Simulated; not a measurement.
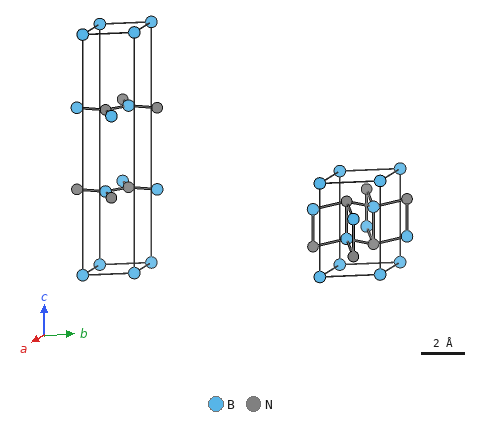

Two geometries of crystalline B₃N₂ (built on the A-type sesquioxide_164 type) (coarse preliminary run), drawn at one scale. One is the start of a relaxation, the other its converged end. A ball-and-stick model of the cell of the calculation, seen slightly off an axis.

Theory: DFT PBE, scalar-relativistic, plane waves, PAW. Settings: plane-wave cutoff 420 eV; k-point mesh 6 × 6 × 4; occupations gaussian; smearing width 0.1 eV; no spin polarisation; cell and atoms relaxed; force threshold 0.04 eV/Å; at most 70 steps.

Question: Which of the two is the end point?

Answer: The left one is the relaxed one. Case: anti-A-type sesquioxide type (P-3m1, No. 164). The largest moves relative to the cell, 0.99 Å, are those of N atoms. Largest moves by element: N 0.99 Å, B 0.29 Å. Cell: a = b 2.898 → 2.474 Å (−14.6 %), c 4.508 → 11.594 Å (+157.2 %). Volume +87.5 %. Some distances before and after: B–N 1.803 → 3.933 Å, B–N 2.005 → 4.089 Å, B–B 2.123 → 4.185 Å, B–B 2.315 → 4.087 Å. Near contacts open: B–N (1.80 → 3.93 Å). Among the angles between lasting bonds that change: N–B–N 112.3° → 120.0°, B–N–B 112.3° → 120.0°. The space group stays P-3m1 (No. 164). After 40 accepted moves (46 points after the start) the energy has fallen by 10.538 eV per cell of the calculation. The largest force component goes from 2.7 to 0.0053 eV/Å. Pressure: 14.08 GPa at the start and 0.09 GPa at the end. At 6 points the geometry stayed and the basis and grid were re-selected for the new cell (energy shift of 1.032 eV per cell of the calculation at most each time).

Time and hardware: the PBE cell relaxation behind this (5 atoms in its input) needed 58 s of wall time on one thread of Arm Neoverse V1, with a peak memory of 0.32 GiB. Command: `dft run input.yaml --threads 1 --pin off --max-ram 2560MiB --backend cpu --events-out ev --progress --plain --runs-dir out`. The host was shared, and the program was a development build.
